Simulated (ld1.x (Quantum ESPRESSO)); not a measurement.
**Pseudopotential generation for antimony: TM, PBE**

Do these settings give a usable potential? It is generated, then checked for transferability, scattering, ghosts and hardness.

The numbers are computed with ld1.x (Quantum ESPRESSO) 7.5 (PBE, scalar-relativistic, spin-unpolarised reference atom).

**1. Starting point**

Typed settings, in words:

| Property | Result |
| --- | --- |
| element | antimony (Sb, Z = 51) |
| type | norm-conserving Troullier–Martins (Kleinman–Bylander form) |
| frozen core | [Kr] 4d10 |
| valence charge | 5 |
| reference configuration | 5s1.75 5p3.25 |
| partial waves | 5s (bound): rc 1.70 bohr; 5p (bound): rc 1.90 bohr; 5d channel at 0.05 Ry: rc 1.80 bohr |
| local potential | the d channel |
| core correction | not asked for |

The nodes and maxima of the atom's own shells, from an earlier all-electron run, set the scale for the radii.

All-electron outer shells of the reference configuration (PBE, scalar-relativistic, ld1.x):

```
shell  level (eV)  outermost node (bohr)  outermost maximum (bohr)
   4p     -102.16                   0.39                      0.76
   4d      -33.86                   0.38                      0.84
   5s      -13.04                   0.95                      1.90
   5p       -4.98                   1.04                      2.32
```

**2. The generation run**

Sb.in

```
 &input
   title='Sb', zed=51., rel=1, dft='PBE', iswitch=3,
   config='[Kr] 4d10 5s1.75 5p3.25 5d-2',
   nld=3, rlderiv=2.05, eminld=-3.0, emaxld=5.0, deld=0.02
 /
 &inputp
   pseudotype=2, tm=.true., lloc=2,
   nlcc=.false.,
   file_pseudopw='Sb.UPF', file_wfcaegen='ae.wfc', file_wfcncgen='nc.wfc', file_beta='beta', file_chi='chi'
 /
3
5S  1  0   1.75   0.00  1.70  1.70  0.0
5P  2  1   3.25   0.00  1.90  1.90  0.0
5D  3  2  -2.00   0.05  1.80  1.80  0.0
 &test
   configts(1)='5s1.75 5p3.25'
 /
```

Started as:

```sh
$ ld1.x < Sb.in > Sb.out
```

Output in Sb.out (without the banner and most projector matrices):

```text
     Program LD1 v.7.5
     --------------------------- All-electron run ----------------------------

     Sb
     scalar relativistic calculation

     atomic number is 51.00
     dft =PBE   lsd =0 sic =0 latt =0  beta=0.20 tr2=1.0E-14
     Exchange-correlation= PBE
                           (   1   4   3   4   0   0   0)
     mesh =1243 r(mesh) =  98.80758 a.u. xmin = -7.00 dx = 0.01250
     1 Ry =  13.60569312 eV, c = 137.03599908

     n l     nl                  e(Ry)          e(Ha)          e(eV)
     1 0     1S 1( 2.00)     -2227.4633     -1113.7316    -30306.1818
     2 0     2S 1( 2.00)      -338.9770      -169.4885     -4612.0175
     2 1     2P 1( 6.00)      -304.3113      -152.1556     -4140.3661
     3 0     3S 1( 2.00)       -66.4800       -33.2400      -904.5062
     3 1     3P 1( 6.00)       -55.1809       -27.5904      -750.7743
     4 0     4S 1( 2.00)       -10.9666        -5.4833      -149.2084
     4 1     4P 1( 6.00)        -7.5086        -3.7543      -102.1593
     3 2     3D 1(10.00)       -37.9433       -18.9716      -516.2449
     4 2     4D 1(10.00)        -2.4890        -1.2445       -33.8649
     5 0     5S 1( 1.75)        -0.9581        -0.4790       -13.0355
     5 1     5P 1( 3.25)        -0.3658        -0.1829        -4.9767

     final scf error:  5.7E-15 reached in  25 iterations

     Etot =  -12962.760526 Ry,   -6481.380263 Ha, -176367.341742 eV

     Ekin =   13557.861881 Ry,    6778.930941 Ha,  184464.108162 eV
     Encl =  -31350.023319 Ry,  -15675.011660 Ha, -426538.796683 eV
     Eh   =    5169.581402 Ry,    2584.790701 Ha,   70335.738128 eV
     Exc  =    -340.180490 Ry,    -170.090245 Ha,   -4628.391348 eV

     normalization and overlap integrals

     s(1S/1S) =  1.000000  <r> =   0.0284  <r2> =    0.0011  r(max) =   0.0184
     s(2S/2S) =  1.000000  <r> =   0.1226  <r2> =    0.0177  r(max) =   0.1034
     s(2P/2P) =  1.000000  <r> =   0.1071  <r2> =    0.0140  r(max) =   0.0826
     s(3S/3S) =  1.000000  <r> =   0.3305  <r2> =    0.1249  r(max) =   0.2991
     s(3P/3P) =  1.000000  <r> =   0.3288  <r2> =    0.1254  r(max) =   0.2918
     s(4S/4S) =  1.000000  <r> =   0.7908  <r2> =    0.7071  r(max) =   0.7266
     s(4P/4P) =  1.000000  <r> =   0.8522  <r2> =    0.8291  r(max) =   0.7639
     s(3D/3D) =  1.000000  <r> =   0.3054  <r2> =    0.1106  r(max) =   0.2449
     s(4D/4D) =  1.000000  <r> =   1.0295  <r2> =    1.2527  r(max) =   0.8442
     s(5S/5S) =  1.000000  <r> =   2.2202  <r2> =    5.6135  r(max) =   1.9025
     s(5P/5P) =  1.000000  <r> =   2.8997  <r2> =    9.7933  r(max) =   2.3237

     ------------------------ End of All-electron run ------------------------

     --------------------- Generating NC pseudopotential ---------------------

      Generating local pot.: lloc=2, matching radius rcloc =   1.8000

      Wfc   5S  rcut= 1.679  Using Troullier-Martins method

      Wfc   5P  rcut= 1.903  Using Troullier-Martins method

     ------------------- End of pseudopotential generation -------------------

     [... the all-electron block is printed once more ...]


     Computing logarithmic derivative in   2.03795
     Computing logarithmic derivative in   2.03795
     Computing the partial wave expansion
     R is outside the sphere for l=    0 j= 0.00
     R is outside the sphere for l=    1 j= 0.00
       no projector for channel:   2

     ---------------------- Testing the pseudopotential ----------------------

     Sb
     scalar relativistic calculation

     atomic number is 51.00   valence charge is  5.00
     dft =PBE   lsd =0 sic =0 latt =0  beta=0.20 tr2=1.0E-14
     mesh =1243 r(mesh) =  98.80758 xmin = -7.00 dx = 0.01250

     n l     nl             e AE (Ry)        e PS (Ry)    De AE-PS (Ry)
     1 0     5S   1( 1.75)       -0.95809       -0.95810        0.00000
     2 1     5P   1( 3.25)       -0.36578       -0.36578       -0.00000

     eps = 8.1E-16  iter =  6

     Etot =  -12962.760526 Ry,   -6481.380263 Ha, -176367.341742 eV
     Etotps =   -10.641354 Ry,      -5.320677 Ha,    -144.783002 eV

     Ekin =       3.240869 Ry,       1.620435 Ha,      44.094269 eV
     Encl =     -11.723637 Ry,      -5.861818 Ha,    -159.508206 eV
     Ehrt =       8.498900 Ry,       4.249450 Ha,     115.633423 eV
     Ecxc =      -2.477805 Ry,      -1.238902 Ha,     -33.712250 eV
     Epseu=      -8.179682 Ry,      -4.089841 Ha,    -111.290238 eV

     ---------------------- End of pseudopotential test ----------------------
```

Wall time 1.8 s (1 thread of Neoverse-V1, shared host). This counts the later configuration tests of the new file too.

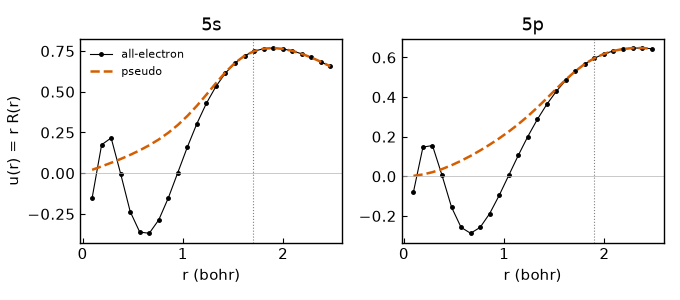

All-electron and pseudo partial waves (5s, 5p), with the matching radii dotted. The curves join 26 sampled radii, too few to resolve the innermost nodes.

**3. Configuration tests**

Sb.test.in

```
 &input
   title='Sb', zed=51., rel=1, dft='PBE', iswitch=2,
   config='[Kr] 4d10 5s1.75 5p3.25 5d-2'
 /
 &test
   file_pseudo='Sb.UPF', nconf=8,
   configts(1)='5s1.75 5p3.25',
   configts(2)='5s2 5p3',
   configts(3)='5s2 5p2',
   configts(4)='5s2 5p1',
   configts(5)='5s2 5p0',
   configts(6)='5s1 5p3',
   configts(7)='5s2 5p2.5',
   configts(8)='5s0 5p5'
 /
```

Started as:

```sh
$ ld1.x < Sb.test.in > Sb.test.out
```

Sb.test.out, the pseudopotential blocks, each with the warnings that came before it:

```text
     ---------------------- Testing the pseudopotential ----------------------

     Sb
     scalar relativistic calculation

     atomic number is 51.00   valence charge is  5.00
     dft =PBE   lsd =0 sic =0 latt =0  beta=0.20 tr2=1.0E-14
     mesh =1243 r(mesh) =  98.80758 xmin = -7.00 dx = 0.01250

     n l     nl             e AE (Ry)        e PS (Ry)    De AE-PS (Ry)
     1 0     5S   1( 1.75)       -0.95809       -0.95810        0.00000
     2 1     5P   1( 3.25)       -0.36578       -0.36578       -0.00000

     eps = 4.7E-15  iter =  6

     Etot =  -12962.760526 Ry,   -6481.380263 Ha, -176367.341741 eV
     Etotps =   -10.641354 Ry,      -5.320677 Ha,    -144.783001 eV

     Ekin =       3.240867 Ry,       1.620434 Ha,      44.094244 eV
     Encl =     -11.723639 Ry,      -5.861819 Ha,    -159.508234 eV
     Ehrt =       8.498900 Ry,       4.249450 Ha,     115.633425 eV
     Ecxc =      -2.477805 Ry,      -1.238902 Ha,     -33.712248 eV
     Epseu=      -8.179678 Ry,      -4.089839 Ha,    -111.290187 eV

     ---------------------- End of pseudopotential test ----------------------

     ---------------------- Testing the pseudopotential ----------------------

     Sb
     [...]
     n l     nl             e AE (Ry)        e PS (Ry)    De AE-PS (Ry)
     1 0     5S   1( 2.00)       -0.94302       -0.94362        0.00059
     2 1     5P   1( 3.00)       -0.35484       -0.35488        0.00004

     eps = 6.2E-15  iter = 46

     Etot =  -12962.908074 Ry,   -6481.454037 Ha, -176369.349231 eV
     Etotps =   -10.789008 Ry,      -5.394504 Ha,    -146.791929 eV
     dEtot_ae =      -0.147548 Ry
     dEtot_ps =      -0.147654 Ry,   Delta E=       0.000106 Ry

     [...]
     ---------------------- End of pseudopotential test ----------------------

     ---------------------- Testing the pseudopotential ----------------------

     Sb
     [...]
     n l     nl             e AE (Ry)        e PS (Ry)    De AE-PS (Ry)
     1 0     5S   1( 2.00)       -1.51689       -1.51791        0.00102
     2 1     5P   1( 2.00)       -0.88146       -0.88189        0.00043

     eps = 6.5E-15  iter = 63

     Etot =  -12962.296789 Ry,   -6481.148394 Ha, -176361.032276 eV
     Etotps =   -10.177377 Ry,      -5.088688 Ha,    -138.470267 eV
     dEtot_ae =       0.463737 Ry
     dEtot_ps =       0.463977 Ry,   Delta E=      -0.000240 Ry

     [...]
     ---------------------- End of pseudopotential test ----------------------

     ---------------------- Testing the pseudopotential ----------------------

     Sb
     [...]
     n l     nl             e AE (Ry)        e PS (Ry)    De AE-PS (Ry)
     1 0     5S   1( 2.00)       -2.16204       -2.16401        0.00197
     2 1     5P   1( 1.00)       -1.47592       -1.47647        0.00055

     eps = 6.1E-15  iter = 69

     Etot =  -12961.123165 Ry,   -6480.561582 Ha, -176345.064311 eV
     Etotps =    -9.002801 Ry,      -4.501400 Ha,    -122.489346 eV
     dEtot_ae =       1.637361 Ry
     dEtot_ps =       1.638553 Ry,   Delta E=      -0.001192 Ry

     [...]
     ---------------------- End of pseudopotential test ----------------------

     BEWARE! Errors in PS-KS equations
     Warning: n=1, l=0 expected 0 nodes, found 1
     Warning: n=2, l=1 expected 0 nodes, found 1
     ---------------------- Testing the pseudopotential ----------------------

     Sb
     [...]
     n l     nl             e AE (Ry)        e PS (Ry)    De AE-PS (Ry)
     1 0     5S   1( 2.00)       -2.85948       -3.24988        0.39040  !
     2 1     5P   1( 0.00)       -2.12122       -2.12122        0.00000

     eps = 6.0E-16  iter = 48

     Etot =  -12959.328843 Ry,   -6479.664422 Ha, -176320.651321 eV
     Etotps =    -6.499754 Ry,      -3.249877 Ha,     -88.433656 eV
     dEtot_ae =       3.431683 Ry
     dEtot_ps =       4.141600 Ry,   Delta E=      -0.709918 Ry

     [...]
     ---------------------- End of pseudopotential test ----------------------

     ---------------------- Testing the pseudopotential ----------------------

     Sb
     [...]
     n l     nl             e AE (Ry)        e PS (Ry)    De AE-PS (Ry)
     1 0     5S   1( 1.00)       -1.57755       -1.57674       -0.00081
     2 1     5P   1( 3.00)       -0.92940       -0.92989        0.00049

     eps = 3.5E-15  iter = 19

     Etot =  -12961.654969 Ry,   -6480.827485 Ha, -176352.299875 eV
     Etotps =    -9.535821 Ry,      -4.767910 Ha,    -129.741451 eV
     dEtot_ae =       1.105557 Ry
     dEtot_ps =       1.105533 Ry,   Delta E=       0.000023 Ry

     [...]
     ---------------------- End of pseudopotential test ----------------------

     ---------------------- Testing the pseudopotential ----------------------

     Sb
     [...]
     n l     nl             e AE (Ry)        e PS (Ry)    De AE-PS (Ry)
     1 0     5S   1( 2.00)       -1.21927       -1.21993        0.00066
     2 1     5P   1( 2.50)       -0.60809       -0.60827        0.00018

     eps = 6.0E-15  iter = 66

     Etot =  -12962.668324 Ry,   -6481.334162 Ha, -176366.087274 eV
     Etotps =   -10.549136 Ry,      -5.274568 Ha,    -143.528309 eV
     dEtot_ae =       0.092202 Ry
     dEtot_ps =       0.092218 Ry,   Delta E=      -0.000016 Ry

     [...]
     ---------------------- End of pseudopotential test ----------------------

     ---------------------- Testing the pseudopotential ----------------------

     Sb
     [...]
     n l     nl             e AE (Ry)        e PS (Ry)    De AE-PS (Ry)
     1 0     5S   1( 0.00)       -1.05555       -1.05242       -0.00314
     2 1     5P   1( 5.00)       -0.43686       -0.43648       -0.00038

     eps = 1.5E-15  iter = 16

     Etot =  -12961.700416 Ry,   -6480.850208 Ha, -176352.918216 eV
     Etotps =    -9.583374 Ry,      -4.791687 Ha,    -130.388449 eV
     dEtot_ae =       1.060110 Ry
     dEtot_ps =       1.057980 Ry,   Delta E=       0.002130 Ry

     [...]
     ---------------------- End of pseudopotential test ----------------------
```

1 test gave no usable energy difference (5s2 5p0).

Excitation and ionisation energies from 5s1.75 5p3.25, with the error of the potential.

```csv
valence configuration,charge,ΔE all-electron (eV),error AE − PS (meV)
5s2 5p3,0,-2.007,+1.4
5s2 5p2,+1,6.309,-3.3
5s2 5p1,+2,22.277,-16
5s1 5p3,+1,15.042,+0.3
5s2 5p2.5,+0.5,1.254,-0.2
5s0 5p5,0,14.424,+29
```

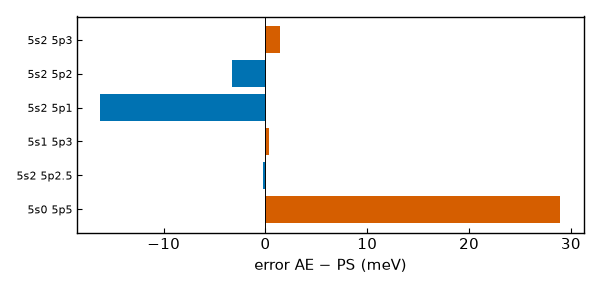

Error of the potential in each test configuration.

**4. Scattering by logarithmic derivatives**

Taken from the files of the generation run. The phase is arctan(r·u′/u) with u = r·R, unwrapped, with energies in Ry. A pole is an energy at which the radial function vanishes at the test radius. The pseudo phase is shifted by a multiple of π to meet the all-electron one at the reference energy. Levels narrower than the energy grid can be missing from the poles. The last column is the largest difference on the grid between −1 and +1 Ry.

```tsv
channel	radius (bohr)	reference (Ry)	poles AE	poles PS	window around the reference with phases within 0.05 rad (Ry)	largest difference near zero (rad)
s	2.04	-0.96	2.80	1.00, 3.69	below 0.7	0.083
p	2.04	-0.37	4.69	4.54	the whole range	0.010
d	2.04	0.05	-2.21	0.21	-0.9 to 0.2	3.095
```

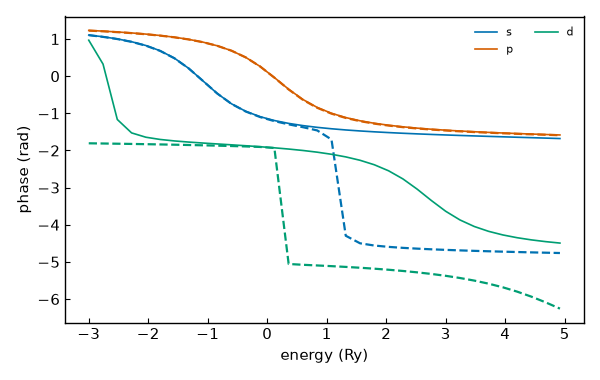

All-electron (solid) and pseudo (dashed) phases against energy.

**5. Plane-wave convergence, by spherical Bessel functions**

A separate test, outside the generator: the pseudo-atom's Hamiltonian at the reference potential is diagonalised in spherical Bessel functions j_l(qr) that vanish at 20 bohr, with q² up to the cutoff.

All-electron valence levels (Ry): 5s -0.9581, 5p -0.3658. The lowest levels of each channel (Ry) by cutoff; the last column sums, over occupied levels, occupation times the distance from the level at 400 Ry. A positive value at high cutoff is not a bound level.

```
cutoff (Ry)      s #1     s #2      p #1     p #2    d #1    f #1  Σ f·Δε (mRy)
          8   -7.9425  -0.9221   -0.3566   0.0236  0.0517  0.1095          94.6
         12  -18.6019  -0.9258   -0.3642   0.0231  0.0512  0.1095          63.3
         18  -31.7484  -0.9414   -0.3666   0.0230  0.0511  0.1095          31.6
         25  -38.5649  -0.9531   -0.4188  -0.3268  0.0511  0.1095         137.2
         30  -41.7300  -0.9565   -5.0608  -0.3655  0.0510  0.1095           5.4
         35  -43.9221  -0.9571   -9.3276  -0.3655  0.0510  0.1095           4.2
         45  -46.5029  -0.9574  -14.8895  -0.3658  0.0510  0.1095           3.0
         55  -48.2371  -0.9582  -18.1917  -0.3660  0.0509  0.1095           0.9
         70  -49.2166  -0.9584  -21.6592  -0.3660  0.0509  0.1095           0.4
        400  -49.4258  -0.9586  -24.3743  -0.3661  0.0507  0.1095           0.0
```

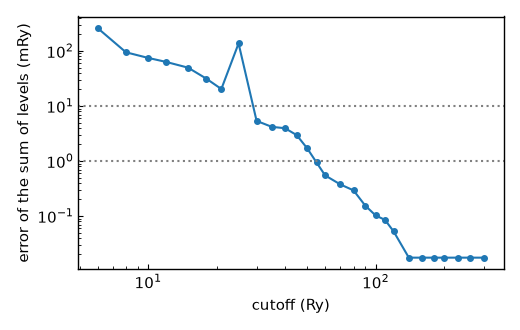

Occupation-weighted error of the valence levels against the cutoff; the dotted lines mark 10 and 1 mRy.

The sum stays within 10 mRy from 30 Ry and within 1 mRy from 55 Ry. The sum leaves out empty levels, which can need more. Ghost test: ghost states, bound below the all-electron valence or empty levels of the same l: s at -672.5 eV, p at -331.6 eV.

**6. Outcome**

```
                                                quantity                                   value
               cutoffs for 10 and 1 mRy, occupied levels                         30 Ry and 55 Ry
                                            bound ghosts        s at -672.47 eV, p at -331.63 eV
                            largest test error (AE − PS)  +29 meV, for 5s0 5p5 (1 test unsolved)
largest phase difference near zero energy, channels read                               3.095 rad
```

It has a bound ghost (s, p), a state that the atom doesn't have, and that rules the file out. By total energies transferability is fair where solved: the largest error is 29 meV on 14.4 eV, for 5s0 5p5. Of the tests 1 gave no usable energy difference, which is a warning in itself. By its cutoff, 30 Ry for the looser tolerance, it is soft on the atom at that tolerance. The slowest occupied level is 5s: taken alone it needs 50 Ry to come within 1 mRy, against 30 Ry for 5p. Near zero energy the largest phase difference among the channels read is 3.09 rad, in the d channel. A step near π is an extra or missing state, not a misfit of shape. The pseudo curves have poles with no partner nearby in the atom's: s at 1.00 Ry, d at 0.21 Ry. At positive energy that is a spurious or a displaced resonance. These are tests on the free atom; a crystal test is still owed.
